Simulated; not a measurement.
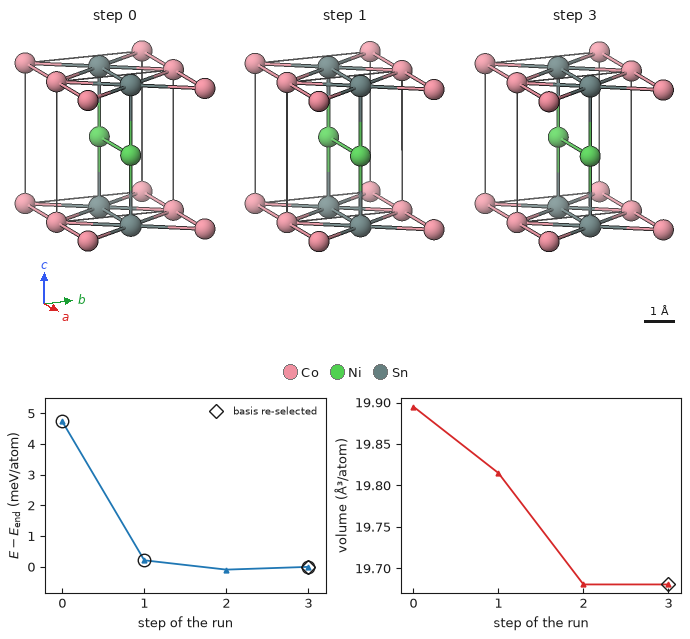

Frames of a relaxation of a crystal of CoNiSn (a generated structure, set up in Pmmm) (coarse preliminary run), marked on the history of the run. The picture is a ball-and-stick view of the cell of the calculation, repeated 2 × 1 × 1 with one cell outlined, seen slightly off an axis.

Level of theory: DFT PBE, scalar-relativistic, plane waves, PAW. Set-up: plane-wave cutoff 420 eV; k-point mesh 6 × 4 × 4; occupations gaussian; smearing width 0.1 eV; collinear spin; cell and atoms relaxed; force threshold 0.04 eV/Å; at most 70 steps.

Question: What happens along the run?

Answer: No atom moves by more than 0.005 Å relative to the cell. The volume changes by −1.1 %, with a 2.791 → 2.837 Å (+1.6 %), b 4.319 → 4.224 Å (−2.2 %), c 4.951 → 4.927 Å (−0.5 %). Some distances before and after: Sn–Sn 2.791 → 2.837 Å, Co–Co 2.791 → 2.837 Å, Ni–Ni 2.791 → 2.837 Å, Co–Sn 2.571 → 2.544 Å. Bond angles that change, for instance: Sn–Co–Sn 114.3° → 112.2°, Sn–Co–Sn 65.7° → 67.8°. The space group stays Pmmm (No. 47). After 2 accepted moves (3 points after the start) the energy has fallen by 4.7 meV per atom. All forces vanish by symmetry, so only the cell relaxes. The pressure goes from −0.52 to 0.18 GPa. The SCF was repeated once at an unchanged geometry on a basis and grid sized afresh for the cell, which shifted the energy by 0.1 meV per atom at most. From step 0 to 1: volume −0.4 %, energy −4.5 meV per atom. From step 1 to 3: volume −0.7 %, energy −0.2 meV per atom.

| step | E − E(0), meV/atom | pressure, GPa | volume, Å³/atom | note |
| --- | --- | --- | --- | --- |
| 0 | 0.00 | -0.52 | 19.895 |  |
| 1 | -4.52 | -0.36 | 19.815 |  |
| 2 | -4.83 | 0.18 | 19.681 |  |
| 3 | -4.74 | 0.18 | 19.681 | same geometry, new basis |

Limits of the set-up: the k-point mesh is coarse for a cell with partly filled bands.

Timing: the PBE cell relaxation behind this (3 atoms in its input) took 54 s of wall time on 4 threads of AMD EPYC (Zen 3), with a peak memory of 0.52 GiB. Launch command: `dft run input.yaml --threads 4 --pin off --max-ram 8192MiB --backend cpu --events-out ev --progress --plain --runs-dir out`. The host was shared with other jobs. The program was a development build.
